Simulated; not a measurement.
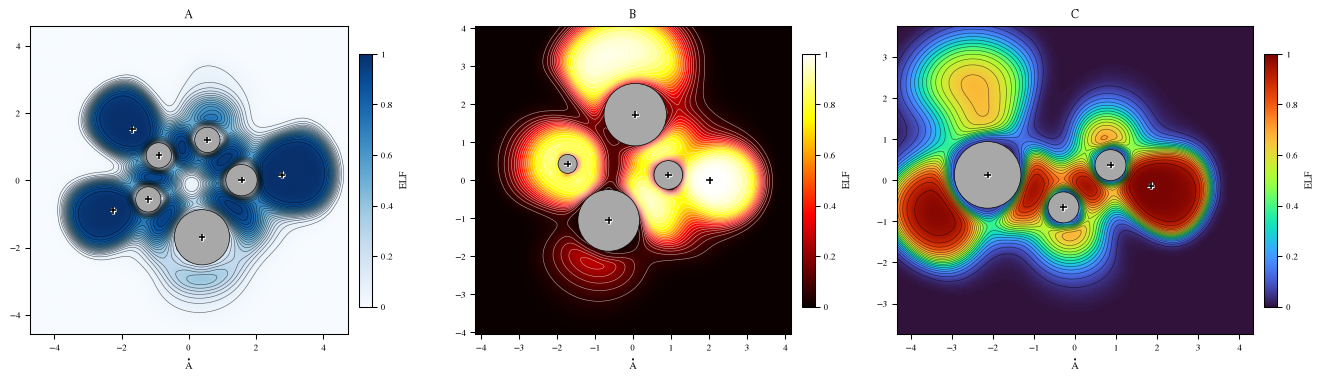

The ELF of 3 systems, each on a plane through atoms (crosses mark nuclei in the plane; grey discs cover the cores).

Method: isolated molecule in a Gaussian basis; Kohn-Sham density functional theory, functional PBE0.

System 1: C3H7BGe (SMILES [BH]1CC=[CH][GeH2]1), the plane of atoms C1, B4 and Ge5. Geometry: r2SCAN-D4/def2-SVP.

```xyz
12

C    -0.6529    1.8627    2.2023
C    -0.3921    0.4418    1.7435
C    -0.4389    0.1117    0.4380
B    -0.9675    2.8338    1.0100
Ge   -0.8677    1.6541   -0.6830
H    -1.2035    4.0059    1.1692
H    -1.4811    1.9090    2.9424
H     0.2013    2.2672    2.7878
H    -0.1628   -0.3121    2.5117
H    -0.2490   -0.9176    0.1153
H     0.2422    1.9716   -1.7046
H    -2.1673    1.4585   -1.4888
```

System 2: C2H5AlBr (SMILES C[CH2][Al][Br]) (doublet), the plane of atoms C1, C2 and Al3. Geometry: B3LYP/6-31G*.

```xyz
9

C    -0.5329    0.3586    1.7547
C     0.3509    1.6176    1.7337
Al    1.3930    1.8913    0.0387
Br    2.4476    0.0189   -0.8360
H     0.0504   -0.5501    1.5727
H    -1.0285    0.2442    2.7282
H    -1.3218    0.4010    0.9945
H     1.1094    1.5718    2.5307
H    -0.2410    2.5217    1.9235
```

System 3: CH3AlFGe (charge −1), the plane of atoms Al2, C1 and H5. Geometry: r2SCAN-D4/def2-SVPD.

```xyz
7

C     0.4252   -1.3719    0.7612
Al    1.2567   -0.2706   -0.6449
F    -0.2891   -0.4282   -1.6263
Ge   -1.1775   -1.6540   -0.0307
H     0.7368   -1.7522    1.7428
H     1.5082    1.3188   -0.3805
H     2.4704   -0.8895   -1.5411
```

Question: Which map belongs to which system?

Answer: Panel A is system 1, C3H7BGe: the plane holds C, B, Ge and H. C–C (1.35 Å): the ELF peaks at about 0.90 between the atoms, as expected for a covalent bond. Panel B is system 3, CH3AlFGe: the plane holds C, Al, F, Ge and H. C–Ge (1.81 Å): the ELF peaks at about 0.85 in the valence shell of C, 0.6 Å from its nucleus, and is about 0.50 at the midpoint. Panel C is system 2, C2H5AlBr: the plane holds C, Al and H. C–C (1.54 Å): the ELF peaks at about 0.95 between the atoms, as expected for a shared electron pair.

Timing: 3 timed runs behind this (inputs of 7 to 12 atoms) took 7.8 to 8.4 s of wall time each, on 2 threads of various AMD EPYC and Intel Xeon processors. Launch command: `dft run input.yaml --threads 2 --pin off --max-ram 4350MiB --events-out events.jsonl --progress --plain --runs-dir runs`. The hosts were shared, and the program was a development build.
